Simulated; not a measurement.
# Electron bands of GaS

A single layer of GaS with a hexagonal cell, 4.6 Å from its lowest to its highest nuclei, a = 3.592 Å in the plane. These bands were computed with PBE (a plane-wave cutoff of 420 eV and 6 × 6 × 1 k-points). Dots are the computed points. Zero is the top of the valence band.

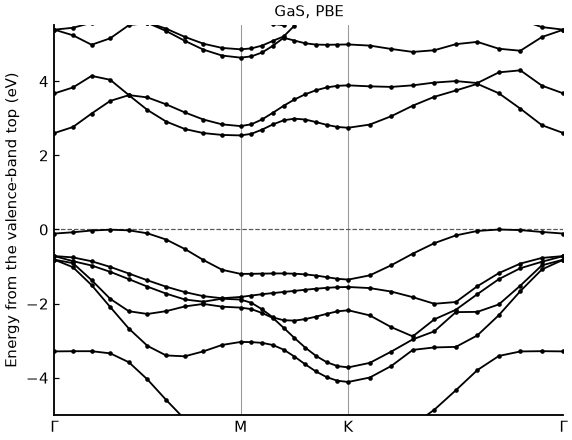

## Exercises

1. Where on the path does the valence band peak?
2. Where is the bottom of the conduction band?
3. Is the gap on this path direct, and how large is it?

## Answers

1. Between Γ and K (about 30 % of the way from Γ). Another maximum, between Γ and M (about 30 % of the way from Γ), lies only 5 meV lower.
2. At M.
3. Indirect, 2.54 eV; the smallest vertical gap is 2.71 eV.

PBE as a rule gives too small a gap, so the measured one is probably larger.

Measured cost: 5.5 s on 4 threads of Arm Neoverse V1, shared host (SCF and bands, PBE, GaS, 4 atoms, k-mesh 6×6×1, cutoff 420 eV).
